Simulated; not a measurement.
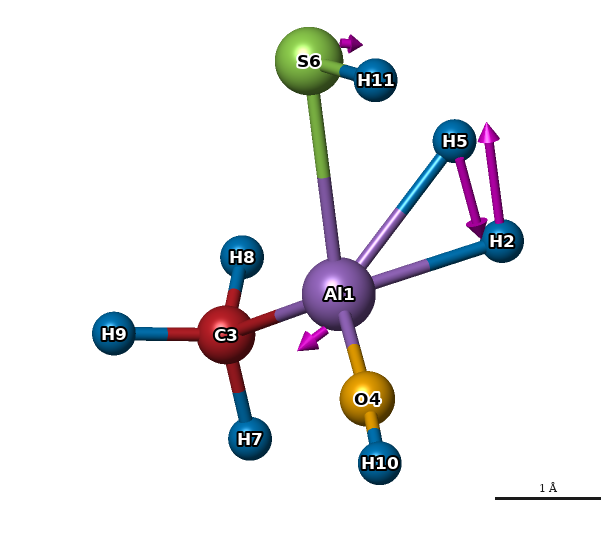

Arrows show the forces on the atoms, 0.8 Å of arrow for 1 eV/Å; forces under a tenth of the largest aren't drawn. Level of theory: PBE0-D4/def2-SVP.

Question: On which atom is the force largest, and how large is it?

Answer: On H2: 1.27 eV/Å.

List the force components in the frame of the picture (x right, y up, z towards the viewer), in eV/Å.

| atom | Fx | Fy | Fz |
| --- | --- | --- | --- |
| Al1 | −0.34 | −0.26 | 0.12 |
| H2 | −0.16 | 1.21 | 0.37 |
| C3 | −0.02 | 0.00 | −0.02 |
| O4 | 0.01 | 0.05 | 0.00 |
| H5 | 0.26 | −0.97 | −0.36 |
| S6 | 0.27 | −0.03 | −0.07 |
| H7 | −0.01 | 0.03 | 0.00 |
| H8 | −0.01 | −0.02 | 0.02 |
| H9 | 0.04 | −0.01 | −0.01 |
| H10 | −0.01 | −0.02 | −0.02 |
| H11 | −0.03 | 0.01 | −0.03 |

Timing: the PBE0-D4/def2-SVP run behind this (11 atoms in its input) took 49 s of wall time on 4 threads of Intel Xeon Platinum 8375C. The host was shared, so the time is rough. The program was a development build.
